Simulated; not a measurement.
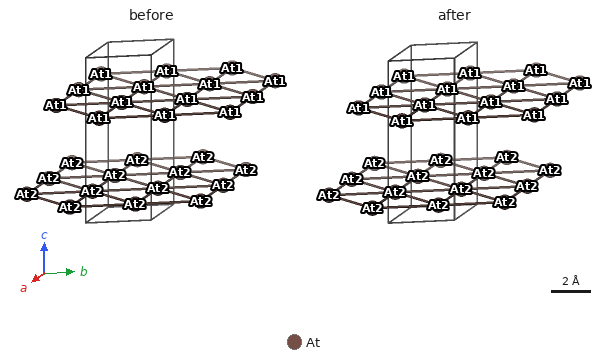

The structure of crystalline At (built on the hcp type) before (left) and after (right) a relaxation, at one scale.

A ball-and-stick model of the cell of the calculation, repeated 2 × 2 × 1 with one cell outlined, seen slightly off an axis.

Case: volume 46.630 Å^3/atom.

All numbers below come from DFT r2SCAN, scalar-relativistic, plane waves, PAW. (plane-wave cutoff 600 eV; k-point mesh 14 × 14 × 6; occupations gaussian; smearing width 0.05 eV; no spin polarisation; cell relaxed at fixed volume; force threshold 0.04 eV/Å; at most 40 steps)

Summarise the run.

Answer. The atoms keep their places relative to the cell (all moves are under 0.005 Å). The drawn cell changes at constant volume: a = b 3.476 → 3.509 Å (+0.9 %), c 8.910 → 8.746 Å (−1.8 %). Near-neighbour distances that change, for instance: At1–At1 3.476 → 3.509 Å. The space group stays P6_3/mmc (No. 194). After 1 accepted move (2 points after the start) the energy has fallen by 6.1 meV per atom. All forces vanish by symmetry, so only the cell relaxes. Pressure: 0.70 GPa at the start and 0.08 GPa at the end. The SCF was repeated once at an unchanged geometry on a basis and grid sized afresh for the cell, which shifted the energy by less than 0.05 meV per atom at most. The run took of the order of 3 core-minutes on a shared host.

Limits of the set-up: the cutoff lies below the recommended one.
